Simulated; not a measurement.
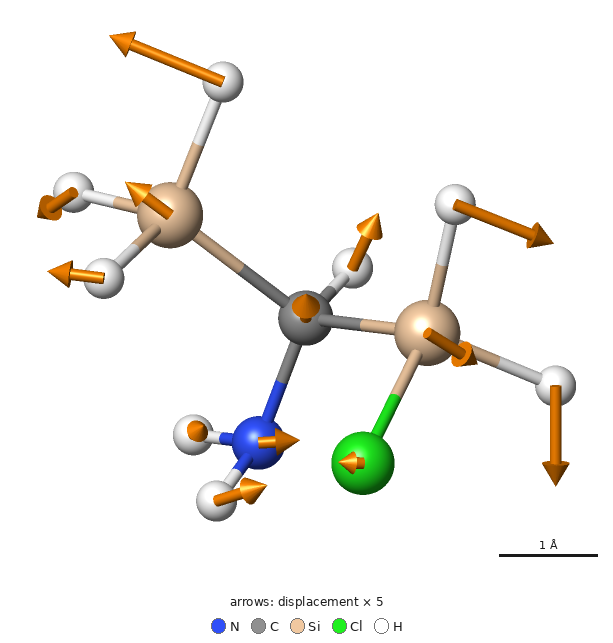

A relaxation of CH8ClNSi2 (coarse preliminary run). The starting structure is drawn; orange arrows show the displacements, magnified 5 times. The two geometries are superimposed by the best rigid fit.

A ball-and-stick model, seen at a tilt.

The start comes from a force field.

Theory: RKS PBE-D4/def2-SVP.

Input
```yaml
crystal:
  periodic: [false, false, false]
  atoms:
    - {symbol: N, position_ang: [-1.051000, 0.741200, -1.114400]}
    - {symbol: C, position_ang: [-0.646800, 0.108500, 0.110500]}
    - {symbol: Si, position_ang: [0.128800, -1.545600, -0.210600]}
    - {symbol: Si, position_ang: [0.700600, 1.112700, 1.063700]}
    - {symbol: Cl, position_ang: [2.111400, 1.784900, -0.194900]}
    - {symbol: H, position_ang: [-0.318900, 0.958700, -1.771800]}
    - {symbol: H, position_ang: [-1.744100, 0.203300, -1.623300]}
    - {symbol: H, position_ang: [-1.481600, -0.019700, 0.743500]}
    - {symbol: H, position_ang: [0.538100, -2.205300, 1.115000]}
    - {symbol: H, position_ang: [1.352900, -1.420600, -1.054300]}
    - {symbol: H, position_ang: [-0.818100, -2.422700, -0.884400]}
    - {symbol: H, position_ang: [1.293600, 0.336000, 2.176200]}
    - {symbol: H, position_ang: [-0.044600, 2.333900, 1.659600]}
basis:
  gaussian: {orbitals: def2-SVP}
hamiltonian: {xc: pbe, dispersion: d4}
relax: {f_tol: 0.03, max_steps: 200}
```

Launched with:
```bash
dft run in.yaml --threads 4 --pin off --events-out ev --progress --plain --max-ram 10444MiB
```

### Atoms of which element are displaced furthest, and by how much?

Hydrogen: up to 0.25 Å, against 0.15 Å for silicon.

### What did the optimiser do to the structure, and how much energy did it gain?

After 7 accepted moves (8 points after the start) the energy has fallen by 9.56 kcal/mol. Largest force component: 2.6 eV/Å at the start, 0.024 eV/Å at the end. The line search rejected the trial step at point 7 of the run, counted from 0. H9 moves most after the best rigid fit: 0.25 Å. By element the largest moves are H 0.25 Å, Si 0.15 Å, C 0.09 Å, N 0.09 Å, Cl 0.05 Å. Among the contacts that change: Si4–Cl5 2.007 → 2.095 Å, C2–Si3 1.855 → 1.917 Å, C2–H8 1.055 → 1.117 Å, Si3–H11 1.456 → 1.508 Å. Bond angles that change, for instance: Si3–C2–Si4 104.9° → 114.5°, C2–N1–H6 116.5° → 109.7°, C2–Si4–H13 105.3° → 111.9°. The run took 17 s on 4 threads of Arm Neoverse V1 (shared host).
